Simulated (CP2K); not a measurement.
# PBE0/TZV2P-MOLOPT-PBE0-GTH (core potential) run of CH2ClNSi (SMILES N#C[SiH2]Cl)

What is the energy change on altering one bond length of CH2ClNSi at PBE0/TZV2P-MOLOPT-PBE0-GTH (core potential)? 

The calculation is run with CP2K 2026.2.

1 further run of the same task is left out (it didn't finish). Runs told in other sessions of the task aren't counted.

**1. The molecule**

CH2ClNSi has 6 atoms, charge 0, and is taken as a singlet. As SMILES, `N#C[SiH2]Cl`. Geometry: relaxed at PBE0-D4/def2-TZVP.

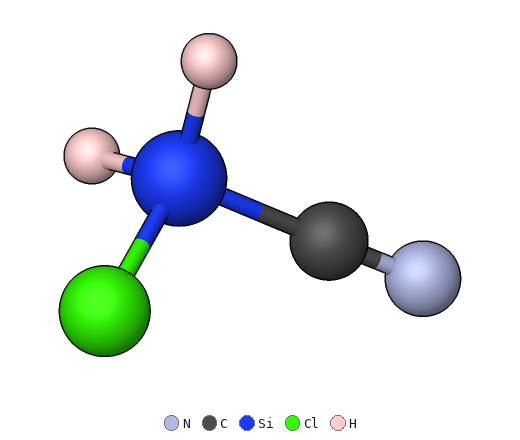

Viewed from a chosen angle; nitrogen light blue, carbon dark grey, silicon blue, chlorine green, hydrogen pink.

**2. The energy at PBE0/TZV2P-MOLOPT-PBE0-GTH (core potential)**

mol.inp

```
&GLOBAL
  PROJECT mol
  RUN_TYPE ENERGY
  PRINT_LEVEL MEDIUM
&END GLOBAL

&FORCE_EVAL
  METHOD QUICKSTEP
  &DFT
    BASIS_SET_FILE_NAME BASIS_MOLOPT_UZH
    BASIS_SET_FILE_NAME BASIS_ADMM_UZH
    POTENTIAL_FILE_NAME POTENTIAL_UZH
    &QS
      METHOD GPW
      EPS_DEFAULT 1.0E-10
    &END QS
    &MGRID
      CUTOFF 400
      REL_CUTOFF 50
      NGRIDS 4
    &END MGRID
    &POISSON
      PERIODIC NONE
      POISSON_SOLVER MULTIPOLE
    &END POISSON
    &SCF
      SCF_GUESS ATOMIC
      EPS_SCF 1.0E-06
      MAX_SCF 40
      &OT
        MINIMIZER DIIS
        PRECONDITIONER FULL_ALL
      &END OT
      &OUTER_SCF
        EPS_SCF 1.0E-06
        MAX_SCF 10
      &END OUTER_SCF
    &END SCF
    &XC
      &XC_FUNCTIONAL
        &PBE
          SCALE_X 0.75
          SCALE_C 1.0
        &END PBE
      &END XC_FUNCTIONAL
      &HF
        FRACTION 0.25
        &SCREENING
          EPS_SCHWARZ 1.0E-09
        &END SCREENING
        &MEMORY
          MAX_MEMORY 1050
        &END MEMORY
      &END HF
    &END XC
    &AUXILIARY_DENSITY_MATRIX_METHOD
      ADMM_TYPE ADMMS
      EXCH_CORRECTION_FUNC PBEX
    &END AUXILIARY_DENSITY_MATRIX_METHOD
    &PRINT
      &MOMENTS
        PERIODIC F
        REFERENCE COM
        MAX_MOMENT 1
      &END MOMENTS
      &MO_CUBES
        NLUMO 3
        NHOMO -1
        WRITE_CUBE F
      &END MO_CUBES
      &HIRSHFELD OFF
      &END HIRSHFELD
    &END PRINT
  &END DFT
  &SUBSYS
    &CELL
      ABC 9.8 10.6 9.2
      PERIODIC NONE
    &END CELL
    &COORD
      N      0.718400    -2.181700     0.871400
      C      0.411500    -1.147500     0.468400
      Si    -0.052400     0.521300    -0.167200
      Cl    -1.890800     0.388400    -1.028300
      H      0.951900     0.912500    -1.173900
      H     -0.096700     1.443000     0.983200
    &END COORD
    &TOPOLOGY
      &CENTER_COORDINATES
      &END CENTER_COORDINATES
    &END TOPOLOGY
    &KIND N
      BASIS_SET ORB TZV2P-MOLOPT-PBE0-GTH-q5
      BASIS_SET AUX_FIT admm-tzp-q5
      POTENTIAL GTH-PBE0-q5
    &END KIND
    &KIND C
      BASIS_SET ORB TZV2P-MOLOPT-PBE0-GTH-q4
      BASIS_SET AUX_FIT admm-tzp-q4
      POTENTIAL GTH-PBE0-q4
    &END KIND
    &KIND Si
      BASIS_SET ORB TZV2P-MOLOPT-PBE0-GTH-q4
      BASIS_SET AUX_FIT admm-tzp-q4
      POTENTIAL GTH-PBE0-q4
    &END KIND
    &KIND Cl
      BASIS_SET ORB TZV2P-MOLOPT-PBE0-GTH-q7
      BASIS_SET AUX_FIT admm-tzp-q7
      POTENTIAL GTH-PBE0-q7
    &END KIND
    &KIND H
      BASIS_SET ORB TZV2P-MOLOPT-PBE0-GTH-q1
      BASIS_SET AUX_FIT admm-tzp-q1
      POTENTIAL GTH-PBE0-q1
    &END KIND
  &END SUBSYS
&END FORCE_EVAL
```

On the command line:

```console
$ OMP_NUM_THREADS=1 cp2k.psmp mol.inp > mol.out
```

The log of the run, cut to the lines that bear on the results:

```text
CP2K| version string:                                       CP2K version 2026.2
[...]
 GLOBAL| Method name                                                        CP2K
[...]
 GLOBAL| Run type                                                         ENERGY
[...]
 DFT| Spin restricted Kohn-Sham (RKS) calculation                            RKS
 DFT| Multiplicity                                                             1
[...]
 DFT| Charge                                                                   0
[...]
 FUNCTIONAL| PBE:
 QS| Method:                                                                 GPW
[...]
 QS| Density cutoff [a.u.]:                                                200.0
[...]
 QS| Relative density cutoff [a.u.]:                                        25.0
[...]
                             - Atoms:                                          6
[...]
                             - Spherical basis functions:                    144
[...]
 Number of electrons:                                                         22
[...]
     1 OT DIIS     0.15E+00    4.3     0.13569317       -33.5398094529 -3.35E+01
[...]
    31 OT DIIS     0.15E+00    2.2     0.00000083       -35.7464565337 -6.14E-11
  *** SCF run converged in    31 steps ***
[...]
  Overlap energy of the core charge distribution:               0.00000838097315
  Self energy of the core charge distribution:                -84.50086886793414
  Core Hamiltonian energy:                                     22.05067489532876
  Hartree energy:                                              35.68618460639131
  Exchange-correlation energy:                                 -6.92744591079544
  Hartree-Fock Exchange energy:                                -2.05500963767164
  Total energy:                                               -35.74645653370801
[...]
                     Mulliken Population Analysis
 #  Atom  Element  Kind  Atomic population                           Net charge
       1     N        1          5.144401                             -0.144401
       2     C        2          4.060898                             -0.060898
       3     Si       3          3.456876                              0.543124
       4     Cl       4          7.263962                             -0.263962
       5     H        5          1.037265                             -0.037265
       6     H        5          1.036598                             -0.036598
 # Total charge                             22.000000                 -0.000000
[...]
  Dipole moment [Debye]
    X= -0.1651067E-01 Y=  0.3042248E+01 Z= -0.7552052E+00  Total=      3.1346259
[...]
 WARNING : did not converge in ot_eigensolver
 number of iterations          299  exceeded maximum
 current gradient / target gradient   3.3724546654350236E-004  /    1.0000000000000001E-005
[...]
 HOMO - LUMO gap [eV] :    8.269522
 ENERGY| Total FORCE_EVAL ( QS ) energy [hartree]            -35.746456533708013
[...]
```

Wall time 75 s (1 thread of Arm Neoverse V1, shared host); peak memory 0.9 GiB.

**3. The distorted shape at the same level**

gas.inp

```
&GLOBAL
  PROJECT gas
  RUN_TYPE ENERGY
  PRINT_LEVEL MEDIUM
&END

&FORCE_EVAL
  METHOD QS
  &DFT
    BASIS_SET_FILE_NAME BASIS_MOLOPT_UZH
    BASIS_SET_FILE_NAME BASIS_ADMM_UZH
    POTENTIAL_FILE_NAME POTENTIAL_UZH
    CHARGE 0
    MULTIPLICITY 1
    &QS
      METHOD GPW
      EPS_DEFAULT 1.0E-10
    &END
    &MGRID
      CUTOFF 400
      REL_CUTOFF 50
      NGRIDS 4
    &END
    &POISSON
      PERIODIC NONE
      POISSON_SOLVER MULTIPOLE
    &END
    &SCF
      SCF_GUESS ATOMIC
      EPS_SCF 1.0E-06
      MAX_SCF 50
      &OT ON
        MINIMIZER DIIS
        PRECONDITIONER FULL_ALL
      &END
      &OUTER_SCF
        EPS_SCF 1.0E-06
        MAX_SCF 5
      &END
    &END
    &XC
      &XC_FUNCTIONAL
        &PBE
          SCALE_X 0.75
          SCALE_C 1.0
        &END
      &END
      &HF
        FRACTION 0.25
        &SCREENING
          EPS_SCHWARZ 1.0E-09
          SCREEN_ON_INITIAL_P F
        &END
        &INTERACTION_POTENTIAL
          POTENTIAL_TYPE COULOMB
        &END
        &MEMORY
          MAX_MEMORY 1050
        &END
      &END
    &END
    &AUXILIARY_DENSITY_MATRIX_METHOD
      ADMM_TYPE ADMMS
      EXCH_CORRECTION_FUNC PBEX
    &END
    &PRINT
      &MOMENTS
        PERIODIC F
        REFERENCE COM
        MAX_MOMENT 1
      &END
      &MO_CUBES
        NLUMO 5
        NHOMO -1
        WRITE_CUBE F
      &END
      &HIRSHFELD OFF
      &END
    &END
  &END
  &SUBSYS
    &CELL
      ABC [angstrom] 9.8 10.8 9.3
      PERIODIC NONE
    &END
    &COORD
      N      6.087850     3.518514     5.530460
      C      5.780950     4.552714     5.127460
      Si     5.317050     6.221514     4.491860
      Cl     3.478650     6.088614     3.630760
      H      6.321350     6.612714     3.485160
      H      5.266104     7.281486     5.814841
    &END
    &KIND N
      BASIS_SET ORB TZV2P-MOLOPT-PBE0-GTH-q5
      BASIS_SET AUX_FIT admm-tzp-q5
      POTENTIAL GTH-PBE0-q5
    &END
    &KIND C
      BASIS_SET ORB TZV2P-MOLOPT-PBE0-GTH-q4
      BASIS_SET AUX_FIT admm-tzp-q4
      POTENTIAL GTH-PBE0-q4
    &END
    &KIND Si
      BASIS_SET ORB TZV2P-MOLOPT-PBE0-GTH-q4
      BASIS_SET AUX_FIT admm-tzp-q4
      POTENTIAL GTH-PBE0-q4
    &END
    &KIND Cl
      BASIS_SET ORB TZV2P-MOLOPT-PBE0-GTH-q7
      BASIS_SET AUX_FIT admm-tzp-q7
      POTENTIAL GTH-PBE0-q7
    &END
    &KIND H
      BASIS_SET ORB TZV2P-MOLOPT-PBE0-GTH-q1
      BASIS_SET AUX_FIT admm-tzp-q1
      POTENTIAL GTH-PBE0-q1
    &END
  &END
&END
```

On the command line:

```console
$ OMP_NUM_THREADS=1 cp2k.psmp -i gas.inp > gas.out 2>&1
```

The log of the run, cut to the lines that bear on the results:

```text
CP2K| version string:                                       CP2K version 2026.2
[...]
 GLOBAL| Method name                                                        CP2K
[...]
 GLOBAL| Run type                                                         ENERGY
[...]
 DFT| Spin restricted Kohn-Sham (RKS) calculation                            RKS
 DFT| Multiplicity                                                             1
[...]
 DFT| Charge                                                                   0
[...]
 FUNCTIONAL| PBE:
 QS| Method:                                                                 GPW
[...]
 QS| Density cutoff [a.u.]:                                                200.0
[...]
 QS| Relative density cutoff [a.u.]:                                        25.0
[...]
                             - Atoms:                                          6
[...]
                             - Spherical basis functions:                    144
[...]
 Number of electrons:                                                         22
[...]
     1 OT DIIS     0.15E+00    4.5     0.13500356       -33.5690437109 -3.36E+01
[...]
    30 OT DIIS     0.15E+00    2.5     0.00000083       -35.7334182061 -1.35E-10
  *** SCF run converged in    30 steps ***
[...]
  Overlap energy of the core charge distribution:               0.00000836377767
  Self energy of the core charge distribution:                -84.50086886793414
  Core Hamiltonian energy:                                     21.93229209407247
  Hartree energy:                                              35.77142723074605
  Exchange-correlation energy:                                 -6.89395809315899
  Hartree-Fock Exchange energy:                                -2.04231893364216
  Total energy:                                               -35.73341820613911
[...]
  Dipole moment [Debye]
    X= -0.4287088E-01 Y=  0.2879189E+01 Z= -0.9286977E+00  Total=      3.0255653
[...]
 WARNING : did not converge in ot_eigensolver
 number of iterations          299  exceeded maximum
 current gradient / target gradient   5.8193059438017955E-004  /    1.0000000000000001E-005
[...]
 HOMO - LUMO gap [eV] :    8.074316
 ENERGY| Total FORCE_EVAL ( QS ) energy [hartree]            -35.733418206139106
[...]
```

Run time: 79 s. Hardware: 1 thread of Arm Neoverse V1, shared host; peak memory 0.94 GiB.

**4. What came out**

Level: PBE0/TZV2P-MOLOPT-PBE0-GTH (core potential).

| quantity | value |
| --- | --- |
| first shape: total energy | -35.74646 Eh |
| first shape: dipole moment | 3.13 D |
| first shape: HOMO energy | -9.67 eV |
| first shape: LUMO energy | -1.40 eV |
| first shape: HOMO–LUMO gap | 8.27 eV |
| distorted shape: total energy | -35.73342 Eh |
| distorted shape: dipole moment | 3.03 D |
| distorted shape: HOMO energy | -9.51 eV |
| distorted shape: LUMO energy | -1.43 eV |
| distorted shape: HOMO–LUMO gap | 8.07 eV |
| energy change with the Si3–H6 bond stretched from 1.475 to 1.696 Å | 0.355 eV |

What this shows: With the Si3–H6 bond stretched from 1.475 to 1.696 Å the energy rises by 0.35 eV (8.2 kcal/mol).
